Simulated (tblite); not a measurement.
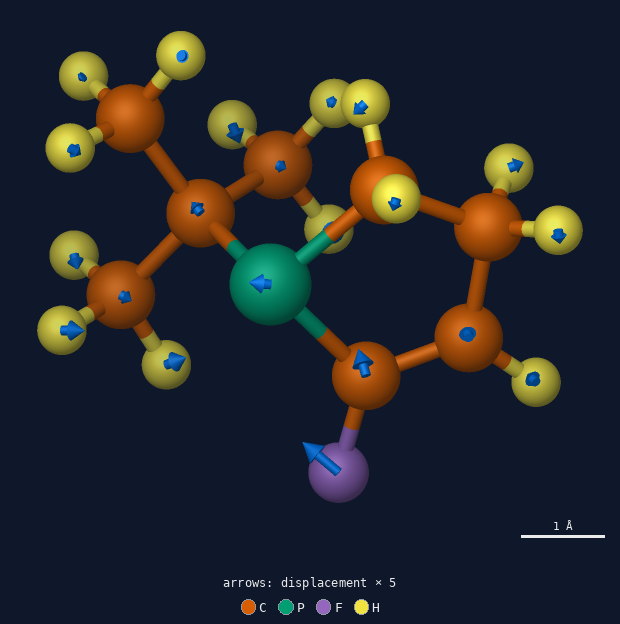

A relaxation of C₈H₁₄FP. The starting structure is drawn; blue arrows show the displacements, 5 times their true length. The two geometries are superimposed by the best rigid fit.

Style: ball-and-stick. Shown from a free direction.

These are results of tblite, GFN2-xTB geometry optimisation, gas phase, not measurements. 

Atoms of which element are displaced furthest, and by how much?

Answer. Fluorine: up to 0.12 Å, against 0.08 Å for hydrogen.

Describe the change and its energy.

Answer. The atom that moves furthest after the best rigid fit is the F atom (0.12 Å). By element the largest moves are F 0.12 Å, H 0.08 Å, C 0.07 Å, P 0.06 Å. Near-neighbour distances that change, for instance: C–H 1.107 → 1.089 Å, C–P 1.886 → 1.904 Å, C–P 1.856 → 1.872 Å, C–C 1.544 → 1.529 Å. Bond angles that change, for instance: P–C–F 124.7° → 119.8°, P–C–C 113.3° → 117.0°, C–P–C 91.2° → 87.8°. After 43 geometry steps the energy has fallen by 0.135 eV.

The GFN2-xTB geometry optimisation behind this (24 atoms in its input) took 0.37 s of wall time on one thread of Arm Neoverse V2, with a peak memory of 0.18 GiB. The host was shared with other jobs, which can slow a run.
